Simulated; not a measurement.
# BN (model cell, started as rocksalt type): following an unstable mode, part 3 of 3

Wanted: the energy along a soft mode of BN (model cell, started as rocksalt type) and the structure at the end.

DFT PBEsol, scalar-relativistic, plane waves, PAW; PAW set soft_1.

So far. Step 5 (Energy along the mode, all amplitudes (two of the runs …): The lowest of the steps tried is at 0.22 Å, 198 meV/atom below the parent; the bottom of the well need not coincide with a step. Step 7 (The new phase in its own primitive cell): The forces vanish by symmetry and the pressure is 0.000 GPa, within the tolerances set. The cell now holds 5.86 Å³/atom. The relaxed cell has a = 3.605 Å (conventional setting).

The structure was built from a prototype and need not be the compound's stable phase.

### 8. Modes of the new phase, k-mesh 10×10×10

A relaxed structure may still be a saddle point, so its zone-centre modes are computed. The response to a homogeneous field gives the Born charges and the dielectric tensor, and its change with displacement the Raman tensors.

File input.yaml:

```yaml
crystal:
  lattice:
    - [0.0, 1.8025470097, 1.8025470097]
    - [1.8025470097, 0.0, 1.8025470097]
    - [1.8025470097, 1.8025470097, 0.0]
  atoms:
    - { symbol: B, position: [0.5, 0.5, 0.5] }
    - { symbol: "N", position: [0.25, 0.25, 0.25] }
kpoints:
  mp_grid: { grid: [10, 10, 10] }
hamiltonian:
  xc: pbesol
  pseudopotentials: { kind: paw, paw: { folder: soft_1 }, xc_functional: pbe }
scf:
  occupations: { method: fixed }
output:
  eigenvalues: true
phonons:
  method: dfpt
  dielectric: true
  rigid_motions: translations
  raman: true
```

Started as:

```bash
$ dft run input.yaml --threads 4 --pin off --max-ram 10240MiB --backend cpu --events-out ev --progress --plain --runs-dir out
```

Numbers of over 12 decimals in the logs are rounded to 6 here.

What it wrote:

```text
[...]
Crystal: 2 atoms, lattice volume = 11.714 Å³
Basis set: ecut = 420 eV, 259 PW (Γ), exchange–correlation on 36×36×36 points (8 copies of the dense FFT grid, shifted against one another)
Bands: 8, of which v1, the nominal top of the filled ones, is band 4 counted from 1 (3 counted from 0)
Symmetry: 24 space group operations
k-points: 171 of 1000 (irreducible under 4 space group operations, time reversal used)
[...]
SCF iter   1: F=—  HF=-534.480410 eV  |F-HF|=—  |Δ(HF+E_count)|=         —  Δρ=1.41e-1  dr2=1.86e0  ethr=3.10e-3  ⟨swp⟩=3.9  Hψ=7793  notcnv=0  defer=290
[...]
SCF iter   8: F=-533.840221 eV  HF=-533.840221 eV  |F-HF|=0.00e0  |Δ(HF+E_count)|=  4.57e-11  Δρ=1.63e-7  dr2=1.97e-12  ethr=1.25e-12  ⟨swp⟩=5.4  Hψ=5588  notcnv=0
SCF 1 converged in 8 iterations: F = -533.840221 eV  dr2 = 1.97e-12
[...]
NSCF: frozen V_eff on 2 k-points
DFPT response loops at Γ: preconditioner auto → none (the input reference at scf.mixing.eps_inf says where Resta's filter doesn't serve); β = 0.50; Broyden in place of MSR1
── the response to a field inside a basis, on 12×12×12 k-points: an SCF that follows is theirs, and a resumed run solves both again ──
Bands: 5, of which v1, the nominal top of the filled ones, is band 4 counted from 1 (3 counted from 0)
k-points: 182
[...]
Eigensolver: Dense (182 Hₖ)
SCF iter   1: F=—  HF=-533.842435 eV  |F-HF|=—  |Δ(HF+E_count)|=         —  Δρ=5.15e-4  dr2=3.81e-6  ethr=1.00e-1
[...]
SCF iter   5: F=-533.842439 eV  HF=-533.842439 eV  |F-HF|=5.00e-12  |Δ(HF+E_count)|=  5.37e-10  Δρ=5.43e-7  dr2=1.03e-11  ethr=1.96e-11
SCF 1 converged in 5 iterations: F = -533.842439 eV  dr2 = 1.03e-11
[...]
SCF converged after 8 iterations
Free energy (F): -533.840221 eV
[...]
Internal energy: -533.840221 eV  (E = F + TS)
E sigma→0 (E₀):  -533.840221 eV
Fermi energy:    11.256714 eV
[...]
--- Band table (eV; the first three rows and the last of 171) ---
[...]
--- Phonons (Γ-DFPT): 2 representative perturbations + reference, on 171 of 1000 k-points (Σ response iterations 6) ---
  k mesh reduced under 4 symmetry operations, with k and −k counted as one. Each operation leaves every solved perturbation unchanged. A smaller set is not considered because the run solves the response to a homogeneous field
  ASR residual: 1.443e-5 → 0.000e0 eV/Å²; symmetrization residual: 2.540e-7 eV/Å²
  ASR residual per site (eV/Å²): 1.14e-5 1.44e-5
  Γ frequencies (cm⁻¹): 0.00 0.00 0.00 1045.24 1045.24 1045.24
  ε∞ (high-frequency dielectric tensor):
        4.632773     0.000000    -0.000000
        0.000000     4.632773     0.000000
       -0.000000     0.000000     4.632773
  ε⁰ (static dielectric tensor: ions relaxed, cell fixed):
        6.911791     0.000000     0.000000
        0.000000     6.911791     0.000000
        0.000000     0.000000     6.911791
  ε⁰ − ε∞ (ionic part):
        2.279019    -0.000000     0.000000
       -0.000000     2.279019     0.000000
        0.000000     0.000000     2.279019
  softest optical mode at Γ: 1045.24 cm⁻¹; the repairs (sum rule, projections) moved no ω² at Γ by more than (0.57 cm⁻¹)²
  Born effective charges Z* (e; rows j = field, columns β = displacement):
    site 0:
         1.90166    0.00000    0.00000
        -0.00000    1.90166    0.00000
         0.00000    0.00000    1.90166
    site 1:
        -1.90166   -0.00000   -0.00000
         0.00000   -1.90166   -0.00000
        -0.00000   -0.00000   -1.90166
  Z* charge neutrality: 3.627e-4 e pre-enforcement
  solved inside a basis spanned on kpoints, on 12×12×12 k-points transformed towards the longest dipole: ε∞ is read to err by 1.1e-2, Z* by 6.6e-3 e (field_mesh: kpoints solves on kpoints); Z* is corrected for what the basis lacks
  Raman tensors (in the event stream and the table raman_tensors.tsv): an entry may err by 7.0e-4 Å², one of the second-order susceptibility by 2.7e-3 pm/V (basis, points and sum rule); their sum over the sites missed zero by 1.301e-6 Å² ahead of its enforcement
  optical modes at Γ without the LO–TO term, one row a degenerate level:
      ω (cm⁻¹)  modes    IR ((D/Å)²/amu)  static Raman (Å⁴/amu)  depolarisation
       1045.24      3            41.0232                21.3028           0.750
  optical modes at Γ + LO–TO along q̂ = [1.0000, 0.0000, 0.0000]:
      ω (cm⁻¹)  modes    IR ((D/Å)²/amu)  static Raman (Å⁴/amu)  depolarisation
       1045.24      2            27.3488                14.2019           0.750
       1276.70      1            13.6744                14.9407           0.750
  optical modes at Γ + LO–TO along q̂ = [0.0000, 1.0000, 0.0000]:
      ω (cm⁻¹)  modes    IR ((D/Å)²/amu)  static Raman (Å⁴/amu)  depolarisation
       1045.24      2            27.3488                14.2019           0.750
       1276.70      1            13.6744                14.9407           0.750
  optical modes at Γ + LO–TO along q̂ = [0.0000, 0.0000, 1.0000]:
      ω (cm⁻¹)  modes    IR ((D/Å)²/amu)  static Raman (Å⁴/amu)  depolarisation
       1045.24      2            27.3488                14.2019           0.750
       1276.70      1            13.6744                14.9407           0.750
```

It took 14 s on 4 threads of Intel Xeon Platinum 8375C at 2.90GHz (Ice Lake), shared host; peak memory 0.67 GiB; 50 s of CPU time.

This step gave:

| Property | Result |
| --- | --- |
| sum-rule residual before enforcement | 1.44e-5 eV/Å² |
| miss of the charge sum rule | 3.63e-4 e |
| estimated error of the dielectric tensor | 0.01119 |
| estimated error of the Born charges | 0.006588 e |
| point group | -43m |
| highest optical mode at the zone centre (no LO-TO term) | 1045 cm⁻¹ |
| lowest optical zone-centre mode | 1045 cm⁻¹ |
| mean high-frequency dielectric constant | 4.633 |
| largest Born charge (third of the trace) | 1.902 e |
| mean static dielectric constant | 6.912 |
| top of the zone-centre spectrum with the field | 1277 cm⁻¹ |

Without the LO-TO term. Patterns of degenerate modes are one choice out of their space. The modes at Γ (shares of kinetic energy by element, %):

```csv
mode,frequency (cm⁻¹),symmetry,B %,N %
1,0.0,acoustic,44,56
2,0.0,acoustic,44,56
3,0.0,acoustic,44,56
4,1045.2,T2,56,44
5,1045.2,T2,56,44
6,1045.2,T2,56,44
```

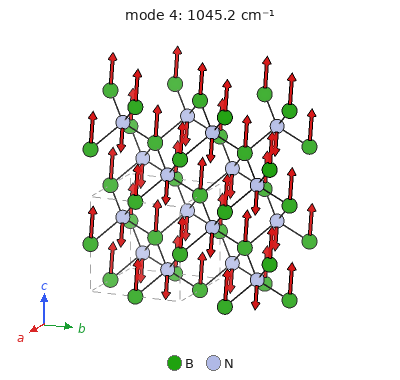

Displacement patterns of mode 4 at Γ; arrows are exaggerated. 1×2×2 conventional cells are drawn. Some periodic images of atoms are drawn too.

Optical modes at the zone centre, without and with the macroscopic field of the longitudinal modes; each column is sorted by frequency, so a row need not hold one and the same mode. Modes with and without the field, by row:

```csv
rank among optical modes,no field (cm⁻¹),"q along (1, 0, 0) (cm⁻¹)"
1,1045,1045
2,1045,1045
3,1045,1277
```

Born charge (rows field, columns displacement) (e), principal values of the symmetric part by kind of site:

```csv
atom,atoms with these values,low,middle,high,mean
B1,1,1.90,1.90,1.90,1.90
N2,1,-1.90,-1.90,-1.90,-1.90
```

In full for N2:

```
-1.90  0.00  0.00
 0.00 -1.90  0.00
 0.00  0.00 -1.90
```

High-frequency dielectric tensor:

```
4.63 0.00 0.00
0.00 4.63 0.00
0.00 0.00 4.63
```

Static dielectric tensor (ions relaxed, fixed cell):

```
6.91 0.00 0.00
0.00 6.91 0.00
0.00 0.00 6.91
```

Transverse modes. Infrared lines, with heights relative to the strongest:

```csv
position (cm⁻¹),label,relative intensity
1045,T2,100
```

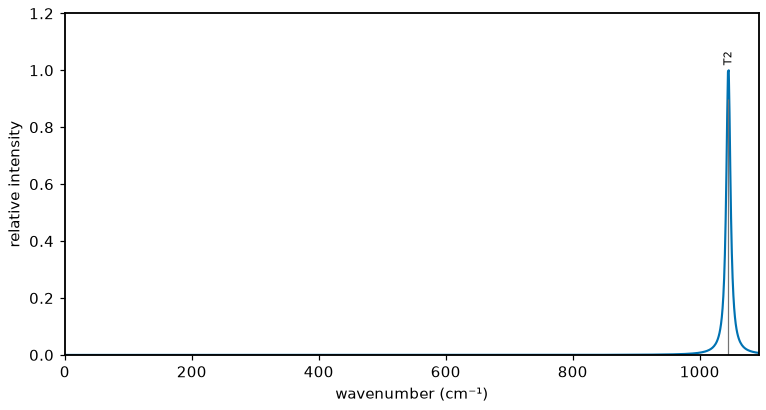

The infrared spectrum, broadened with Lorentzians of width 8 cm⁻¹; bars mark the lines.

Activity x (w_L - w)^4 (n + 1)/w, 532 nm, 300 K; modes without the macroscopic field alone. Raman lines, with heights relative to the strongest:

```csv
position (cm⁻¹),label,relative intensity
1045,T2,100
```

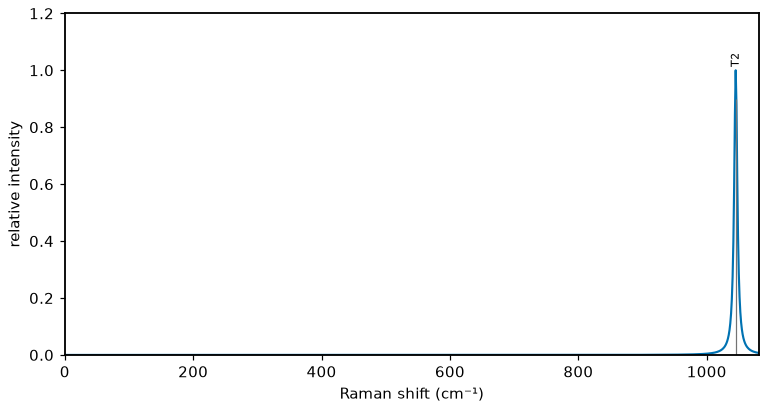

The Raman spectrum, broadened with Lorentzians of width 6 cm⁻¹; bars mark the lines.

Before it was imposed, the acoustic sum rule was missed by 1.4e-5 eV/Å² and the charge sum rule by 3.6e-4 e. Small misses are needed for a sound result but don't prove that mesh and cutoff are converged. The lowest optical mode is real, 1045 cm⁻¹.

### 9. Outcome

| Property | Result |
| --- | --- |
| unstable mode of the parent | q = (0, 0, 0), 686i cm⁻¹ |
| depth at the lowest point sampled | 198 meV/atom |
| largest atomic shift at that point | 0.22 Å |
| space group reached (within 0.01 Å) | F-43m |
| energy gained over the parent (first relaxation, on the mesh of the frozen mode) | 1684 meV/atom |
| volume per atom, phase reached | 5.86 Å³ |
| gap on the k-mesh, phase reached | 4.29 eV |
| lowest optical zone-centre mode, phase reached | 1045 cm⁻¹ |
| highest optical mode at the zone centre (no LO-TO term), phase reached | 1045 cm⁻¹ |

In words: Along this mode the structure falls into F-43m, 1684 meV/atom below the parent. At the parent's cell the well is 198.4 meV/atom deep on the steps tried, with its lowest point at a shift of 0.22 Å. Relaxing atoms and cell changes the gain by +1485.09 meV/atom against the lowest step (energies at zero smearing). Most of the total comes from this relaxation. The new phase has no imaginary mode at the zone centre of its cell; other wavevectors were not checked. Of the 4 patterns followed to their end from this parent, this one reaches the lowest energy. Each path keeps the symmetry of its pattern, so a lower phase may lie along a pattern not tried. The PAW files were made for PBE and serve the other functionals too. The starting cell was built on a prototype and not taken from a measurement, so the phase need not exist.

[Logs are printed without paths, hosts, clocks, repeated set-up lines and the standing remarks that a program may print on its own settings, such as how far it seeks lower states.]

[Hosts, paths, dates, database ids (printed as entryN), source tags and the programs' standing remarks are cut or masked in the printed files.]
